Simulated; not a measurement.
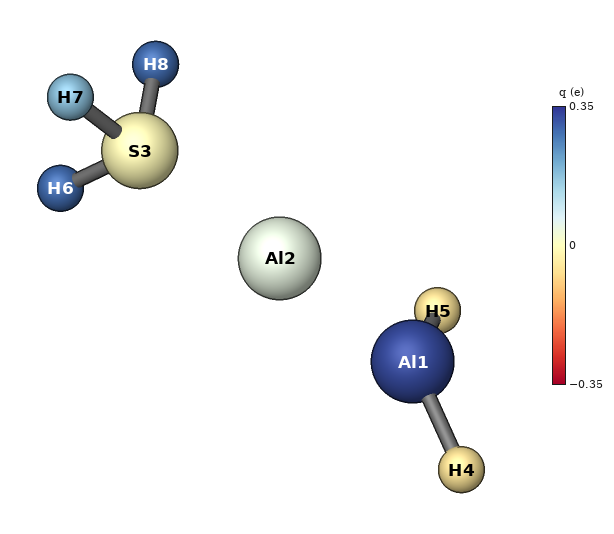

Atoms are coloured by their Mulliken charges. Charge +1, singlet. The geometry was computed by an optimisation with PBE0-D4/def2-TZVP. No frequency run is at hand to confirm it as a minimum. Properties computed with RKS PBE0-D4/def2-TZVP.

Give the Mulliken charges atom by atom.

| atom | value (e) |
| --- | --- |
| Al1 | 0.32 |
| Al2 | 0.05 |
| S3 | −0.01 |
| H4 | −0.06 |
| H5 | −0.06 |
| H6 | 0.29 |
| H7 | 0.18 |
| H8 | 0.29 |

Mulliken values depend strongly on the basis set and can even reverse the polarity of a bond.

Run time: the PBE0-D4/def2-TZVP run behind this (8 atoms in its input) took 8 s of wall time on 2 threads of AMD EPYC 9R45. The host was shared, so the time is rough. The program was a development build.
